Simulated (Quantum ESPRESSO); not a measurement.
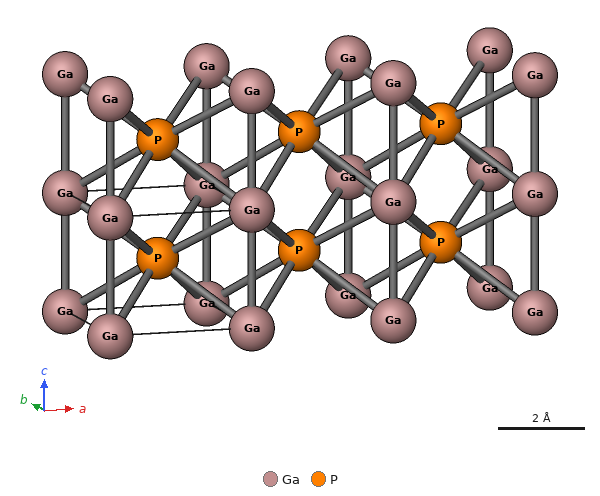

Fig. 1: The structure as given in the input (ball-and-stick view of the cell of the calculation, repeated 3 × 1 × 2, seen slightly off an axis).

# Single-point calculation, with input and output: GaP (part 1 of 2)

The run: single-point calculation of GaP (P1, 2 atoms in the cell). Method and program: Kohn-Sham DFT of a periodic cell, PBE, spin-orbit coupling, PseudoDojo 0.4 FR PBE standard, no spin polarisation (Quantum ESPRESSO 7.5).

The structure was built on a prototype by a generator; it need not be a known phase.

### The input
```
&CONTROL
  calculation = 'scf'
  prefix = 'pwscf'
  outdir = './tmp'
  pseudo_dir = './pseudo'
  tprnfor = .true.
  tstress = .true.
  disk_io = 'nowf'
/
&SYSTEM
  ibrav = 0
  nat = 2
  ntyp = 2
  ecutwfc = 48
  nbnd = 30
  occupations = 'smearing'
  smearing = 'mp'
  degauss = 0.00367493
  noncolin = .true.
  lspinorb = .true.
/
&ELECTRONS
  conv_thr = 4d-10
  electron_maxstep = 120
  mixing_beta = 0.5
/
ATOMIC_SPECIES
Ga    69.7230 Ga.upf
P     30.9738 P.upf
CELL_PARAMETERS angstrom
   3.4566600000    0.0000000000    0.0000000000
   0.0000000000    3.4566600000    0.0000000000
   0.0000000000    0.0000000000    2.8025600000
ATOMIC_POSITIONS crystal
Ga    -0.0007020000    0.0140960000   -0.0074980000
P      0.4895640000    0.5007000000    0.5161110000
K_POINTS automatic
4 4 5 0 0 0
```

Hardware: 1 thread of Intel Xeon @ 2.50GHz (Skylake/Cascade Lake), 12 GiB of memory available, shared host.

Command:
```bash
OMP_NUM_THREADS=1 pw.x -in pw.in > pw.out
```

### The program's output
```
This program is part of the open-source Quantum ESPRESSO suite
     for quantum simulation of materials; please cite
         "P. Giannozzi et al., J. Phys.:Condens. Matter 21 395502 (2009);
         "P. Giannozzi et al., J. Phys.:Condens. Matter 29 465901 (2017);
         "P. Giannozzi et al., J. Chem. Phys. 152 154105 (2020);
          URL
     in publications or presentations arising from this work. More details at

     G-vector sticks info
     --------------------
     sticks:   dense  smooth     PW     G-vecs:    dense   smooth      PW
     Sum         657     657    213                10167    10167    1801

     Using Slab Decomposition

     bravais-lattice index     =            0
     lattice parameter (alat)  =       6.5321  a.u.
     unit-cell volume          =     225.9773 (a.u.)^3
     number of atoms/cell      =            2
     number of atomic types    =            2
     number of electrons       =        18.00
     number of Kohn-Sham states=           30
     kinetic-energy cutoff     =      48.0000  Ry
     charge density cutoff     =     192.0000  Ry
     scf convergence threshold =      4.0E-10
     mixing beta               =       0.5000
     number of iterations used =            8  plain     mixing
     Exchange-correlation= PBE
                           (   1   4   3   4   0   0   0)
     Non magnetic calculation with spin-orbit

     celldm(1)=   6.532141  celldm(2)=   0.000000  celldm(3)=   0.000000
     celldm(4)=   0.000000  celldm(5)=   0.000000  celldm(6)=   0.000000

     crystal axes: (cart. coord. in units of alat)
               a(1) = (   1.000000   0.000000   0.000000 )
               a(2) = (   0.000000   1.000000   0.000000 )
               a(3) = (   0.000000   0.000000   0.810771 )

     reciprocal axes: (cart. coord. in units 2 pi/alat)
               b(1) = (  1.000000  0.000000  0.000000 )
               b(2) = (  0.000000  1.000000  0.000000 )
               b(3) = (  0.000000  0.000000  1.233394 )

     PseudoPot. # 1 for Ga read from file:
     Ga.upf
     Pseudo is Norm-conserving + core correction, Zval = 13.0
     Generated using ONCVPSP code by D. R. Hamann
     Using radial grid of 1926 points, 10 beta functions with:
                l(1) =   0
                l(2) =   0
                l(3) =   1
                l(4) =   1
                l(5) =   1
                l(6) =   1
                l(7) =   2
                l(8) =   2
                l(9) =   2
               l(10) =   2

     PseudoPot. # 2 for P  read from file:
     P.upf
     Pseudo is Norm-conserving + core correction, Zval =  5.0
     Generated using ONCVPSP code by D. R. Hamann
     Using radial grid of 1298 points, 10 beta functions with:
                l(1) =   0
                l(2) =   0
                l(3) =   1
                l(4) =   1
                l(5) =   1
                l(6) =   1
                l(7) =   2
                l(8) =   2
                l(9) =   2
               l(10) =   2

     atomic species   valence    mass     pseudopotential
     Ga               13.00    69.72300     Ga( 1.00)
     P                 5.00    30.97380     P ( 1.00)

     No symmetry found

   Cartesian axes

     site n.     atom                  positions (alat units)
         1        Ga     tau(   1) = (  -0.0007020   0.0140960  -0.0060792  )
         2        P      tau(   2) = (   0.4895640   0.5007000   0.4184479  )

     number of k points=    42  Methfessel-Paxton smearing, width (Ry)=  0.0037
                       cart. coord. in units 2pi/alat
        k(    1) = (   0.0000000   0.0000000   0.0000000), wk =   0.0125000
        k(    2) = (   0.0000000   0.0000000   0.2466788), wk =   0.0250000
        k(    3) = (   0.0000000   0.0000000   0.4933575), wk =   0.0250000
        k(    4) = (   0.0000000   0.2500000   0.0000000), wk =   0.0250000
        k(    5) = (   0.0000000   0.2500000   0.2466788), wk =   0.0250000
        k(    6) = (   0.0000000   0.2500000   0.4933575), wk =   0.0250000
        k(    7) = (   0.0000000  -0.5000000   0.0000000), wk =   0.0125000
        k(    8) = (   0.0000000  -0.5000000   0.2466788), wk =   0.0250000
        k(    9) = (   0.0000000  -0.5000000   0.4933575), wk =   0.0250000
        k(   10) = (   0.2500000   0.2500000   0.0000000), wk =   0.0250000
        k(   11) = (   0.2500000   0.2500000   0.2466788), wk =   0.0250000
        k(   12) = (   0.2500000   0.2500000   0.4933575), wk =   0.0250000
        k(   13) = (   0.2500000  -0.5000000   0.0000000), wk =   0.0250000
        k(   14) = (   0.2500000  -0.5000000   0.2466788), wk =   0.0250000
        k(   15) = (   0.2500000  -0.5000000   0.4933575), wk =   0.0250000
        k(   16) = (  -0.5000000  -0.5000000   0.0000000), wk =   0.0125000
        k(   17) = (  -0.5000000  -0.5000000   0.2466788), wk =   0.0250000
        k(   18) = (  -0.5000000  -0.5000000   0.4933575), wk =   0.0250000
        k(   19) = (   0.2500000   0.0000000   0.0000000), wk =   0.0250000
        k(   20) = (   0.0000000  -0.2500000   0.2466788), wk =   0.0250000
        k(   21) = (   0.2500000   0.0000000  -0.2466788), wk =   0.0250000
        k(   22) = (  -0.2500000   0.0000000  -0.2466788), wk =   0.0250000
        k(   23) = (   0.0000000  -0.2500000   0.4933575), wk =   0.0250000
        k(   24) = (   0.2500000   0.0000000  -0.4933575), wk =   0.0250000
        k(   25) = (  -0.2500000   0.0000000  -0.4933575), wk =   0.0250000
        k(   26) = (  -0.5000000   0.0000000   0.0000000), wk =   0.0125000
        k(   27) = (  -0.5000000   0.0000000  -0.2466788), wk =   0.0250000
        k(   28) = (  -0.5000000   0.0000000  -0.4933575), wk =   0.0250000
        k(   29) = (  -0.2500000   0.2500000   0.0000000), wk =   0.0250000
        k(   30) = (  -0.2500000  -0.2500000   0.2466788), wk =   0.0250000
        k(   31) = (  -0.2500000   0.2500000  -0.2466788), wk =   0.0250000
        k(   32) = (   0.2500000  -0.2500000  -0.2466788), wk =   0.0250000
        k(   33) = (  -0.2500000  -0.2500000   0.4933575), wk =   0.0250000
        k(   34) = (  -0.2500000   0.2500000  -0.4933575), wk =   0.0250000
        k(   35) = (   0.2500000  -0.2500000  -0.4933575), wk =   0.0250000
        k(   36) = (  -0.5000000   0.2500000   0.0000000), wk =   0.0250000
        k(   37) = (  -0.2500000   0.5000000   0.2466788), wk =   0.0250000
        k(   38) = (  -0.5000000   0.2500000  -0.2466788), wk =   0.0250000
        k(   39) = (   0.5000000  -0.2500000  -0.2466788), wk =   0.0250000
        k(   40) = (  -0.2500000   0.5000000   0.4933575), wk =   0.0250000
        k(   41) = (  -0.5000000   0.2500000  -0.4933575), wk =   0.0250000
        k(   42) = (   0.5000000  -0.2500000  -0.4933575), wk =   0.0250000

     Dense  grid:    10167 G-vectors     FFT dimensions: (  30,  30,  24)

     Initial potential from superposition of free atoms

     starting charge      17.9972, renormalised to      18.0000
     Starting wfcs are   26 randomized atomic wfcs +    4 random wfcs

     Self-consistent Calculation

     iteration #  1     ecut=    48.00 Ry     beta= 0.50
     Davidson diagonalization with overlap
     ethr =  1.00E-02,  avg # of iterations =  6.9

     Threshold (ethr) on eigenvalues was too large:
     Diagonalizing with lowered threshold

     Davidson diagonalization with overlap
     ethr =  6.66E-04,  avg # of iterations =  2.2

     total energy              =    -166.02371347 Ry
     estimated scf accuracy    <       0.12217018 Ry

     iteration #  2     ecut=    48.00 Ry     beta= 0.50
     Davidson diagonalization with overlap
     ethr =  6.79E-04,  avg # of iterations =  2.3

     total energy              =    -166.04996826 Ry
     estimated scf accuracy    <       0.02167735 Ry

     iteration #  3     ecut=    48.00 Ry     beta= 0.50
     Davidson diagonalization with overlap
     ethr =  1.20E-04,  avg # of iterations =  2.5

     total energy              =    -166.05321211 Ry
     estimated scf accuracy    <       0.00169018 Ry

     iteration #  4     ecut=    48.00 Ry     beta= 0.50
     Davidson diagonalization with overlap
     ethr =  9.39E-06,  avg # of iterations =  5.3

     total energy              =    -166.05333423 Ry
     estimated scf accuracy    <       0.00026490 Ry

     iteration #  5     ecut=    48.00 Ry     beta= 0.50
     Davidson diagonalization with overlap
     c_bands:  1 eigenvalues not converged
     ethr =  1.47E-06,  avg # of iterations =  4.8

     total energy              =    -166.05336129 Ry
     estimated scf accuracy    <       0.00002843 Ry

     iteration #  6     ecut=    48.00 Ry     beta= 0.50
     Davidson diagonalization with overlap
     ethr =  1.58E-07,  avg # of iterations =  1.8

     total energy              =    -166.05336596 Ry
     estimated scf accuracy    <       0.00000055 Ry

     iteration #  7     ecut=    48.00 Ry     beta= 0.50
     Davidson diagonalization with overlap
     ethr =  3.05E-09,  avg # of iterations =  3.4

     total energy              =    -166.05336617 Ry
     estimated scf accuracy    <       0.00000013 Ry

     iteration #  8     ecut=    48.00 Ry     beta= 0.50
     Davidson diagonalization with overlap
     ethr =  6.95E-10,  avg # of iterations =  1.7

     total energy              =    -166.05336619 Ry
     estimated scf accuracy    <          5.3E-09 Ry

     iteration #  9     ecut=    48.00 Ry     beta= 0.50
     Davidson diagonalization with overlap
     ethr =  2.97E-11,  avg # of iterations =  2.5

     total energy              =    -166.05336619 Ry
     estimated scf accuracy    <          6.9E-10 Ry

     iteration # 10     ecut=    48.00 Ry     beta= 0.50
     Davidson diagonalization with overlap
     ethr =  3.81E-12,  avg # of iterations =  2.2

     End of self-consistent calculation

          k = 0.0000 0.0000 0.0000 (  1283 PWs)   bands (ev):

    -5.0545  -5.0545  -4.9654  -4.9654  -4.5860  -4.5860  -4.5198  -4.5198
    -4.4361  -4.4361  -2.9506  -2.9506   8.1064   8.1064   8.5419   8.5419
     8.6087   8.6087  13.4645  13.4645  14.2655  14.2655  17.8045  17.8045
    19.7084  19.7084  19.8985  19.8985  22.0379  22.0379

          k = 0.0000 0.0000 0.2467 (  1252 PWs)   bands (ev):

    -4.8745  -4.8736  -4.8006  -4.7996  -4.4313  -4.4305  -4.3914  -4.3911
    -4.3038  -4.3029  -2.2327  -2.2321   8.0412   8.0424   9.2289   9.2355
     9.3000   9.3002   9.8665   9.8739  14.9527  14.9532  18.8430  18.8525
    19.0488  19.0494  19.1619  19.1737  22.5539  22.5555

          k = 0.0000 0.0000 0.4934 (  1260 PWs)   bands (ev):

    -4.9105  -4.9103  -4.8545  -4.8538  -4.4768  -4.4761  -4.3762  -4.3761
    -4.3553  -4.3552  -0.2137  -0.2128   4.1227   4.1236  10.9718  11.0160
    11.0554  11.0710  11.1833  11.2159  14.6142  14.6188  15.7446  15.7451
    15.8548  15.8548  16.8172  16.8183  21.4066  21.4071

          k = 0.0000 0.2500 0.0000 (  1264 PWs)   bands (ev):

    -4.9742  -4.9736  -4.9004  -4.8993  -4.4970  -4.4962  -4.4613  -4.4601
    -4.3812  -4.3804  -2.2882  -2.2878   4.1851   4.1859   9.2523   9.2545
    11.1467  11.1519  13.9399  13.9402  16.0482  16.0819  16.1688  16.2054
    18.3573  18.3754  18.6499  18.6576  21.1446  21.1516

          k = 0.0000 0.2500 0.2467 (  1268 PWs)   bands (ev):

    -4.9368  -4.9335  -4.9112  -4.9092  -4.4949  -4.4912  -4.4664  -4.4651
    -4.4298  -4.4276  -1.5587  -1.5582   4.8802   4.8815   9.4297   9.4328
     9.8916   9.8951  12.0516  12.0560  15.5716  15.5860  16.5873  16.5982
    17.6138  17.6283  19.1720  19.1774  22.1045  22.1056

          k = 0.0000 0.2500 0.4934 (  1270 PWs)   bands (ev):

    -4.9682  -4.9646  -4.8912  -4.8897  -4.5252  -4.5216  -4.4359  -4.4340
    -4.4058  -4.4050   0.4520   0.4528   4.7471   4.7490   7.1222   7.1253
    10.9660  10.9698  11.4548  11.4576  14.1021  14.1142  16.3124  16.3210
    17.1966  17.2065  19.3095  19.3106  20.4023  20.4043

          k = 0.0000-0.5000 0.0000 (  1266 PWs)   bands (ev):

    -5.0090  -5.0090  -4.8971  -4.8971  -4.5125  -4.5125  -4.4579  -4.4579
    -4.3870  -4.3870  -1.0859  -1.0859   1.6498   1.6498  10.4155  10.4155
    13.2859  13.2859  13.5515  13.5515  13.7372  13.7372  14.5931  14.5931
    19.1271  19.1271  19.4590  19.4590  22.4563  22.4563

          k = 0.0000-0.5000 0.2467 (  1278 PWs)   bands (ev):

    -4.9856  -4.9824  -4.9561  -4.9551  -4.5507  -4.5473  -4.5067  -4.5055
    -4.4789  -4.4773  -0.3515  -0.3511   2.3764   2.3772  10.4650  10.4694
    10.8941  10.8988  12.9278  12.9318  14.1560  14.1662  14.4305  14.4383
    15.6369  15.6448  22.6648  22.6704  22.9642  22.9687

          k = 0.0000-0.5000 0.4934 (  1282 PWs)   bands (ev):

    -5.0116  -5.0098  -4.9594  -4.9587  -4.5762  -4.5743  -4.4914  -4.4909
    -4.4731  -4.4724   1.5817   1.5828   4.5804   4.5819   6.0990   6.1018
     8.5033   8.5065  11.9721  11.9729  16.0357  16.0770  16.2854  16.3287
    16.7861  16.7990  19.3287  19.3312  20.0640  20.0661

          k = 0.2500 0.2500 0.0000 (  1260 PWs)   bands (ev):

    -4.9801  -4.9799  -4.9043  -4.9030  -4.4811  -4.4800  -4.4547  -4.4536
    -4.3488  -4.3473  -1.6101  -1.6095   4.2032   4.2034   6.1729   6.1733
    11.3995  11.4000  14.3179  14.3247  15.4420  15.4554  18.4157  18.4160
    18.9832  18.9866  20.9560  20.9694  21.4543  21.4558

          k = 0.2500 0.2500 0.2467 (  1268 PWs)   bands (ev):
```

Timing: the PBE single point with spin-orbit coupling behind this (2 atoms in its input) took 56 s of wall time on one thread of Intel Xeon Platinum 8259CL (Skylake/Cascade Lake). The machine was shared, so the time is rough.
